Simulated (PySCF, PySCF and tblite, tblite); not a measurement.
**C5H6O2: a path driven as rotation about a bond, and NMR exchange**

Aim: the barrier and rate of rotation about a bond in C5H6O2 (`C=C/C(O)=C\C=O`), and what it does to NMR lines.

Computed with tblite 0.8.0 (tight binding) and PySCF 2.14.0 (DFT, with response routines of our own); each step states its level. Atoms count from 0 throughout.

## 1. The molecule as given

13 atoms, charge 0, multiplicity 1; geometry from: force field or distance geometry start.

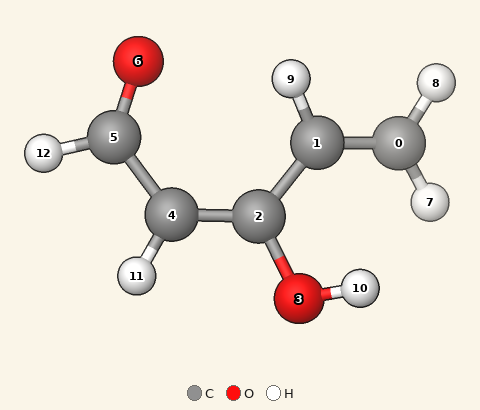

The starting geometry (carbon grey, oxygen red, hydrogen white), atoms numbered.

## 2. GFN2-xTB relaxation, start minimum

Job settings and geometry (Å):

```
{"job": {"xc": "GFN2-xTB", "basis": "xTB", "kind": "relax"}, "charge": 0, "multiplicity": 1}
C     -1.956700    -1.004000    -0.248800
C     -0.750000    -0.642800     0.170900
C     -0.074500     0.612800    -0.076000
O     -0.915100     1.703300    -0.348700
C      1.232700     0.849000    -0.031500
C      2.315700    -0.120200     0.228400
O      2.161900    -1.290200     0.530300
H     -2.577800    -0.361800    -0.868200
H     -2.352300    -1.989300    -0.007900
H     -0.189600    -1.387200     0.757400
H     -1.810800     1.465400    -0.034000
H      1.584900     1.853600    -0.238700
H      3.327300     0.311900     0.149100
```

On the command line:

```sh
> OMP_NUM_THREADS=1 python ens_run.py task.json out
```

One launch serves the whole session.

Log:

```text
step      E/eV     max force
  0    -593.63156    2.450
  1    -593.71060    1.269
  2    -593.73417    0.429
  3    -593.74238    0.412
  4    -593.75217    0.325
  5    -593.76379    0.234
  6    -593.76791    0.206
  7    -593.77524    0.208
  8    -593.77898    0.192
  9    -593.78244    0.170
 10    -593.78604    0.169
 11    -593.78895    0.153
 12    -593.79067    0.096
 13    -593.79163    0.107
 14    -593.79249    0.092
 15    -593.79349    0.087
 16    -593.79444    0.074
 17    -593.79518    0.076
 18    -593.79579    0.069
 19    -593.79634    0.067
 20    -593.79681    0.064
 21    -593.79717    0.055
 22    -593.79746    0.050
 23    -593.79773    0.040
 24    -593.79799    0.046
 25    -593.79822    0.055
 26    -593.79847    0.059
 27    -593.79886    0.058
 28    -593.79944    0.073
 29    -593.80008    0.065
 30    -593.80053    0.055
 31    -593.80075    0.052
 32    -593.80090    0.043
 33    -593.80107    0.040
 34    -593.80124    0.032
 35    -593.80141    0.035
 36    -593.80157    0.035
 37    -593.80173    0.032
 38    -593.80187    0.031
 39    -593.80200    0.028
 40    -593.80217    0.047
 41    -593.80242    0.056
 42    -593.80273    0.046
 43    -593.80298    0.035
 44    -593.80314    0.030
 45    -593.80325    0.035
 46    -593.80338    0.037
 47    -593.80351    0.030
 48    -593.80362    0.029
 49    -593.80373    0.027
 50    -593.80385    0.036
 51    -593.80401    0.036
 52    -593.80415    0.031
 53    -593.80423    0.021
 54    -593.80427    0.015
 55    -593.80431    0.018
 56    -593.80437    0.018
 57    -593.80443    0.022
 58    -593.80448    0.026
 59    -593.80454    0.027
 60    -593.80461    0.028
 61    -593.80472    0.033
 62    -593.80490    0.045
 63    -593.80511    0.042
 64    -593.80531    0.035
 65    -593.80546    0.032
 66    -593.80560    0.031
 67    -593.80570    0.035
 68    -593.80579    0.030
 69    -593.80588    0.024
 70    -593.80596    0.021
 71    -593.80601    0.016
 72    -593.80603    0.013
 73    -593.80606    0.015
 74    -593.80610    0.016
 75    -593.80614    0.016
 76    -593.80617    0.020
 77    -593.80621    0.020
 78    -593.80626    0.018
 79    -593.80633    0.016
 80    -593.80636    0.012
 81    -593.80638    0.013
 82    -593.80640    0.011
 83    -593.80642    0.011
 84    -593.80644    0.008
 85    -593.80645    0.012
 86    -593.80647    0.014
 87    -593.80649    0.012
 88    -593.80651    0.009
 89    -593.80653    0.011
 90    -593.80654    0.011
 91    -593.80656    0.012
 92    -593.80657    0.008
 93    -593.80658    0.005
 94    -593.80659    0.005
 95    -593.80659    0.005
 96    -593.80659    0.005
 97    -593.80659    0.003
 98    -593.80659    0.002
```

Relaxing gained 0.175 eV and moved the atoms by 0.23 Å on average (rms).

## 3. Relaxed scan, rotation

Job settings and geometry (Å):

```
{"job": {"xc": "GFN2-xTB", "basis": "xTB", "coordinate": [["t", [1, 2, 3, 10], 0.5], ["t", [4, 2, 3, 10], 0.5]], "kind": "drive"}, "charge": 0, "multiplicity": 1}
C     -1.976459    -0.976694    -0.113165
C     -0.691043    -0.684546     0.069287
C     -0.091892     0.629538    -0.107428
O     -0.877324     1.687779    -0.384989
C      1.245920     0.855588    -0.001896
C      2.265076    -0.121022     0.293629
O      2.126538    -1.311677     0.478950
H     -2.726710    -0.263364    -0.426292
H     -2.339548    -1.977795     0.037658
H      0.007778    -1.453529     0.361914
H     -1.804023     1.416736    -0.422656
H      1.581200     1.871428    -0.150008
H      3.276098     0.328045     0.347270
```

Log:

```text
point  coordinate     E/eV
  0    -74.500     -593.78909
  1    -59.700     -593.74083
  2    -44.900     -593.66847
  3    -29.900     -593.58789
  4    -14.600     -593.52186
  5      0.800     -593.49274
  6     16.200     -593.51465
  7     31.500     -593.58127
  8     46.600     -593.67100
  9     61.500     -593.75738
 10     76.200     -593.81859
 11     90.800     -593.83896
```

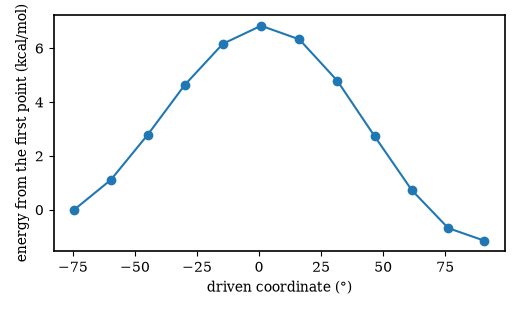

Energy along the scan.

## 4. Nudged elastic band, leg 1

The job, as its differences from that of step 3:

```diff
@@ -1,2 +1,2 @@
-{"job": {"xc": "GFN2-xTB", "basis": "xTB", "coordinate": [["t", [1, 2, 3, 10], 0.5], ["t", [4, 2, 3, 10], 0.5]], "kind": "drive"}, "charge": 0, "multiplicity": 1}
+{"job": {"xc": "GFN2-xTB", "basis": "xTB", "kind": "neb"}, "charge": 0, "multiplicity": 1}
 C     -1.976459    -0.976694    -0.113165
```

Log:

```text
image   E - E0 / eV
  0       0.0000
  1       0.0647
  2       0.2221
  3       0.3136
  4       0.1960
  5       0.0170
  6      -0.0337
```

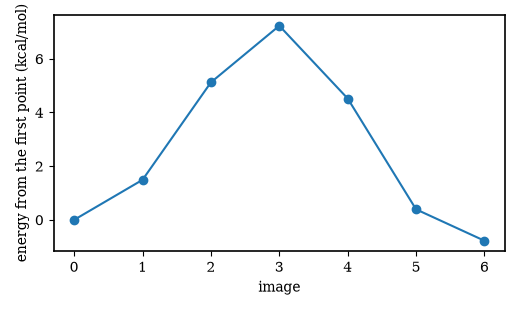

Energy along the band.

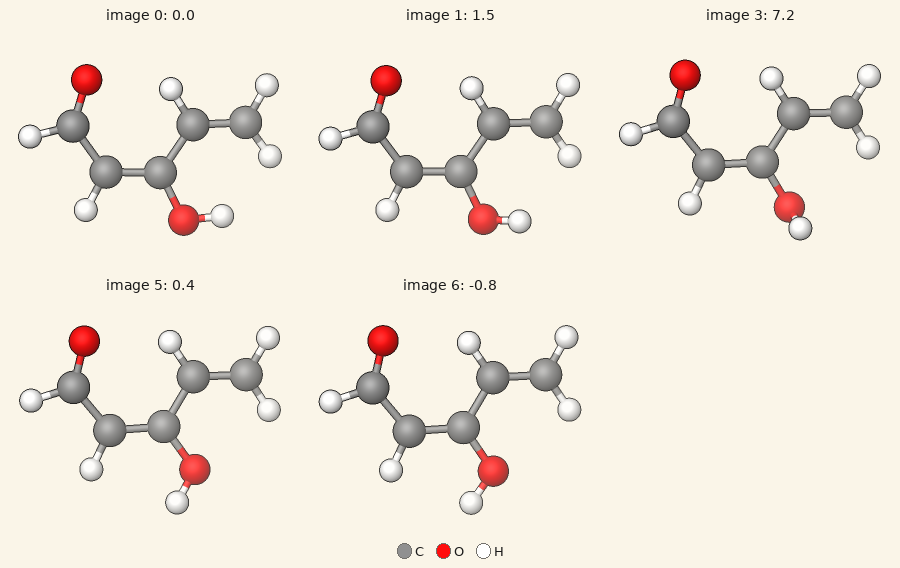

Images along the band, with energies in kcal/mol.

## 5. Saddle search, leg 1

Job settings and geometry (Å):

```
{"job": {"xc": "GFN2-xTB", "basis": "xTB", "kind": "saddle"}, "charge": 0, "multiplicity": 1}
C     -1.987586    -1.073332    -0.160063
C     -0.695820    -0.802371     0.018185
C     -0.137240     0.517906    -0.202209
O     -1.002239     1.492432    -0.646068
C      1.171878     0.832007    -0.048371
C      2.236193    -0.072678     0.342719
O      2.145737    -1.249261     0.606880
H     -2.678166    -0.314680    -0.492232
H     -2.389176    -2.056826     0.009108
H      0.005134    -1.557641     0.336547
H     -1.358027     1.999802     0.088876
H      1.467126     1.854267    -0.242252
H      3.222186     0.430375     0.388882
```

Log:

```text
step      E/eV     max force
  0    -593.49299   0.0270
  1    -593.49371   0.0765
  2    -593.49375   0.0216
  3    -593.49376   0.0286
  4    -593.49377   0.0022
lowest wavenumbers (cm-1): -517.6 91.5 106.2 186.4 217.6 278.2
```

Point group C1; 1 imaginary mode, 518i cm⁻¹, carried by H10. Steps downhill from it reached both ends.

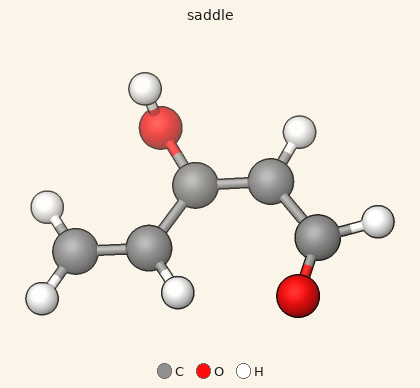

The saddle point.

## 6. DFT refinement, start: PBE0-D3(BJ)/def2-SVP

Job settings and geometry (Å):

```
{"job": {"xc": "PBE0", "basis": "def2-SVP", "kind": "refine"}, "charge": 0, "multiplicity": 1}
C     -1.976459    -0.976694    -0.113165
C     -0.691043    -0.684546     0.069287
C     -0.091892     0.629538    -0.107428
O     -0.877324     1.687779    -0.384989
C      1.245920     0.855588    -0.001896
C      2.265076    -0.121022     0.293629
O      2.126538    -1.311677     0.478950
H     -2.726710    -0.263364    -0.426292
H     -2.339548    -1.977795     0.037658
H      0.007778    -1.453529     0.361914
H     -1.804023     1.416736    -0.422656
H      1.581200     1.871428    -0.150008
H      3.276098     0.328045     0.347270
```

Log:

```text
step      E/eV     max force
  0     -9358.12519   0.6305
  1     -9358.15481   0.0970
  2     -9358.15570   0.0653
  3     -9358.15668   0.0372
  4     -9358.15634   0.1966
  5     -9358.15690   0.0212
  6     -9358.15714   0.0286
  7     -9358.15732   0.0616
  8     -9358.15740   0.0459
  9     -9358.15747   0.0055
```

Run time: 86 s. Hardware: 1 thread of AMD EPYC 7B13, shared host; peak memory 0.6 GiB.

Gain 0.032 eV; displacement 0.06 Å root mean square.

DFT refinement, saddle of leg 1: PBE0-D3(BJ)/def2-SVP:

Job settings and geometry (Å):

```
{"job": {"xc": "PBE0", "basis": "def2-SVP", "kind": "refine"}, "charge": 0, "multiplicity": 1}
C     -1.986321    -1.076727    -0.172963
C     -0.699890    -0.797351     0.028033
C     -0.140308     0.522860    -0.190684
O     -1.002883     1.503650    -0.626504
C      1.171976     0.830621    -0.052049
C      2.236345    -0.073756     0.339322
O      2.139421    -1.239205     0.647817
H     -2.678464    -0.325840    -0.519609
H     -2.380801    -2.064619    -0.012525
H     -0.000469    -1.549031     0.359405
H     -1.358294     2.002075     0.114963
H      1.470955     1.848694    -0.261007
H      3.228731     0.418628     0.345802
```

Log:

```text
step      E/eV     max force
  0     -9357.87661   0.7018
  1     -9357.90676   0.1825
  2     -9357.90860   0.1298
  3     -9357.90970   0.0698
  4     -9357.90985   0.0094
```

Run time: 44 s. Hardware: 1 thread of AMD EPYC 7B13, shared host; peak memory 0.6 GiB.

Gain 0.033 eV; displacement 0.03 Å root mean square.

**DFT refinement, end: PBE0-D3(BJ)/def2-SVP**

Job settings and geometry (Å):

```
{"job": {"xc": "PBE0", "basis": "def2-SVP", "kind": "refine"}, "charge": 0, "multiplicity": 1}
C     -2.001203    -1.166746    -0.156026
C     -0.720291    -0.849291     0.009234
C     -0.223434     0.511707    -0.099452
O     -1.159217     1.443517    -0.364099
C      1.085576     0.852595     0.050083
C      2.181483    -0.042700     0.330830
O      2.142927    -1.244088     0.482559
H     -2.742692    -0.418599    -0.382290
H     -2.341082    -2.183984    -0.070137
H      0.029136    -1.592279     0.233843
H     -0.760382     2.321801    -0.424785
H      1.355662     1.897758    -0.048508
H      3.151176     0.489958     0.405194
```

Log:

```text
step      E/eV     max force
  0     -9358.19693   0.6210
  1     -9358.22817   0.1083
  2     -9358.22769   0.0370
  3     -9358.22903   0.0344
  4     -9358.22907   0.0095
```

Wall time 44 s (1 thread of AMD EPYC 7B13, shared host); peak memory 0.6 GiB.

Gain 0.032 eV; displacement 0.02 Å root mean square.

## 7. Shieldings, start: PBE0/pcSseg-1 in acetonitrile

Job settings and geometry (Å):

```
{"job": {"kind": "nmr", "xc": "PBE0", "basis": "pcSseg-1", "solvent": "acetonitrile", "pop": false}, "charge": 0, "multiplicity": 1}
C     -1.982409    -0.973861    -0.148433
C     -0.697909    -0.687996     0.101204
C     -0.094499     0.629809    -0.097987
O     -0.890999     1.665751    -0.386194
C      1.246925     0.862790    -0.015033
C      2.280425    -0.120248     0.280788
O      2.137579    -1.307509     0.498288
H     -2.699229    -0.248717    -0.552183
H     -2.376984    -1.977738     0.022317
H     -0.000924    -1.453123     0.450356
H     -1.812864     1.397201    -0.296349
H      1.578780     1.890678    -0.180465
H      3.307719     0.323451     0.305963
```

Log:

```text
coarse grid: 11328 points
cycle   1  E = -343.9146560892  dE =  1.103e+00  |g| = 8.894e-01  |ddm| = 3.348e+00
cycle   2  E = -343.5886808146  dE =  3.260e-01  |g| = 1.572e+00  |ddm| = 2.273e+00
cycle   3  E = -344.0561188252  dE = -4.674e-01  |g| = 1.973e-01  |ddm| = 1.719e+00
cycle   4  E = -344.0634270049  dE = -7.308e-03  |g| = 7.053e-02  |ddm| = 1.980e-01
cycle   5  E = -344.0642247191  dE = -7.977e-04  |g| = 2.031e-02  |ddm| = 5.748e-02
cycle   6  E = -344.0643126485  dE = -8.793e-05  |g| = 4.617e-03  |ddm| = 1.757e-02
cycle   7  E = -344.0643164693  dE = -3.821e-06  |g| = 1.735e-03  |ddm| = 4.322e-03
final grid: 110688 points
cycle   8  E = -344.1258197298  dE = -1.150e-05  |g| = 1.299e-02  |ddm| = 3.206e-02
cycle   9  E = -344.1257507849  dE =  6.894e-05  |g| = 2.323e-02  |ddm| = 2.595e-02
cycle  10  E = -344.1258518799  dE = -1.011e-04  |g| = 1.751e-03  |ddm| = 1.762e-02
cycle  11  E = -344.1258524876  dE = -6.078e-07  |g| = 3.613e-04  |ddm| = 1.511e-03
cycle  12  E = -344.1258525078  dE = -2.018e-08  |g| = 1.154e-04  |ddm| = 3.191e-04
cycle  13  E = -344.1258525104  dE = -2.632e-09  |g| = 3.133e-05  |ddm| = 1.136e-04
cycle  14  E = -344.1258525107  dE = -2.467e-10  |g| = 8.412e-06  |ddm| = 3.539e-05
converged SCF energy = -344.1258525107

GIAO shielding tensors (ppm)
atom      isotropic    diamagn.    paramagn.     s11        s22        s33       span
  0 C       52.421     255.809    -203.387    -66.266     44.734    178.796    245.062
  1 C       46.871     258.562    -211.691    -68.974     50.578    159.008    227.982
  2 C       14.485     252.964    -238.479    -78.522      6.665    115.311    193.833
  3 O      196.843     392.159    -195.316     92.124    210.381    288.026    195.901
  4 C       78.318     258.565    -180.247     -4.371     98.515    140.811    145.183
  5 C      -11.090     243.454    -254.545    -99.057    -33.368     99.154    198.211
  6 O     -252.868     406.866    -659.735   -814.861   -323.277    379.533   1194.394
  7 H       24.943      30.956      -6.013     21.766     23.928     29.134      7.368
  8 H       24.906      28.752      -3.847     22.979     23.850     27.888      4.909
  9 H       22.941      32.671      -9.730     18.170     22.223     28.428     10.258
 10 H       25.000      33.441      -8.441     16.696     24.968     33.336     16.640
 11 H       25.435      31.322      -5.887     22.771     24.111     29.424      6.653
 12 H       21.684      25.152      -3.469     18.975     21.920     24.157      5.182
```

Wall time 12 s (1 thread of AMD EPYC 7B13, shared host); peak memory 0.82 GiB.

Key values: HOMO -7.02 eV, LUMO -2.12 eV; dipole 4.66 D.

(Part 1 of 2 ends here.)
